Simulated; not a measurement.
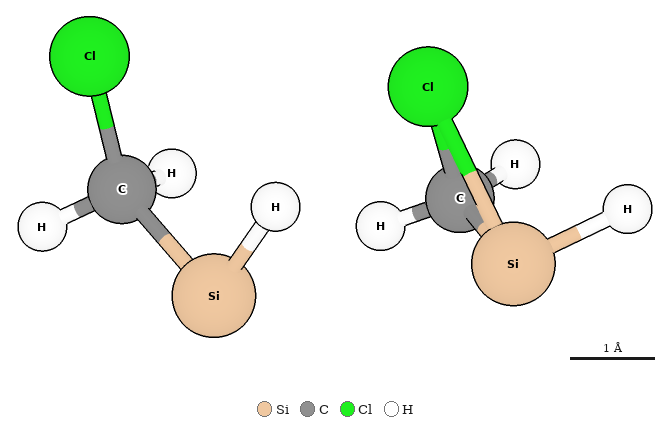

Two geometries of CH3ClSi, drawn at one scale. One is the start of a relaxation, the other its converged end. The picture is a ball-and-stick view, seen from a free direction.

The calculation used RKS PBE0-D4/def2-TZVP. Set-up: force threshold 0.005 eV/Å; at most 200 steps.

Question: Which of the two is the end point?

Answer: The right one is the relaxed one. The Si atom moves most after the best rigid fit: 0.79 Å. By element the largest moves are Si 0.79 Å, H 0.49 Å, Cl 0.45 Å, C 0.20 Å. Near-neighbour distances that change, for instance: Cl–Si 3.235 → 2.399 Å, C–H 1.121 → 1.086 Å, C–Cl 1.805 → 1.825 Å, H–Si 1.543 → 1.525 Å. Among the angles between lasting bonds that change: Si–C–Cl 120.4° → 79.6°, Si–C–H 102.0° → 122.8°, H–C–H 105.1° → 112.7°. After 22 accepted moves (23 points after the start) the energy has fallen by 36.6 kJ/mol. Largest force component: 0.49 eV/Å at the start, 0.0032 eV/Å at the end. The line search rejected the trial step at point 17 of the run, counted from 0.

Run time: the PBE0-D4/def2-TZVP run behind this (6 atoms in its input) took 48 s on 2 threads of Arm Neoverse V1. Launch command: `dft run in.yaml --threads 2 --pin off --events-out ev --progress --plain --max-ram 4352MiB`. The host was shared with other jobs. The program was a development build.
